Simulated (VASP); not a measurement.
```cif
data_structure
_symmetry_space_group_name_H-M 'P 1'
_symmetry_Int_Tables_number 1
_cell_length_a 3.2566
_cell_length_b 3.2566
_cell_length_c 4.2905
_cell_angle_alpha 112.303
_cell_angle_beta 112.303
_cell_angle_gamma 90.000
_cell_volume 38.39
loop_
_atom_site_label
_atom_site_type_symbol
_atom_site_fract_x
_atom_site_fract_y
_atom_site_fract_z
_atom_site_occupancy
Ta1 Ta 0.50029 0.50012 0.00013 1
H1 H 0.00102 0.99769 0.00357 1
H2 H 0.23068 0.75918 0.48885 1
H3 H 0.73970 0.23849 0.49349 1
```

Space group P1; a generated structure, not necessarily the stable one; computed pressure about −34 GPa in this cell.

The calculation used VASP Kohn-Sham DFT of a periodic cell, PBEsol, VASP PAW PBE potentials, recommended in VASP.

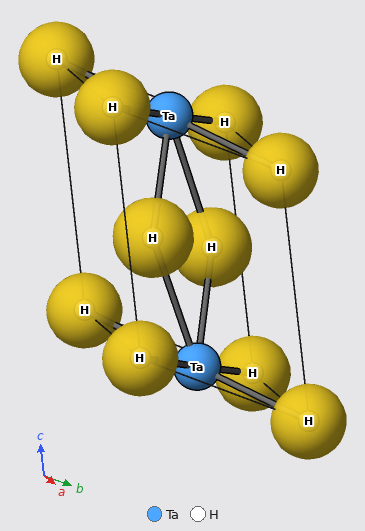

TaH$_{3}$. Isosurface of the electron localisation function at 0.8 (yellow), seen slightly off an axis. Only the valence region is drawn (cores and ρ < 0.01 e/Å³ removed). Sticks mark near contacts.

Core electrons are frozen (PAW), and the valence fields are smoothed inside the atomic spheres.

Question: Identify the bonds, lone pairs and shells in this picture.

Answer: At this value the surface marks out three regions around hydrogen nuclei, counted in one cell of 4 atoms. Any copies at cell faces, edges or corners count once. Along the contacts the grid gives the following. Ta–H (2.29 Å): the ELF climbs to about 1 towards the hydrogen. Ta–H (2.37 Å): the ELF climbs to about 1 towards the hydrogen.

The PBEsol single point behind this (4 atoms in its input) took 16 s on one MPI rank of Intel Xeon Platinum 8488C (Sapphire Rapids). Command: `mpirun -np 1 vasp_std > vasp.out`. The host was shared with other jobs.
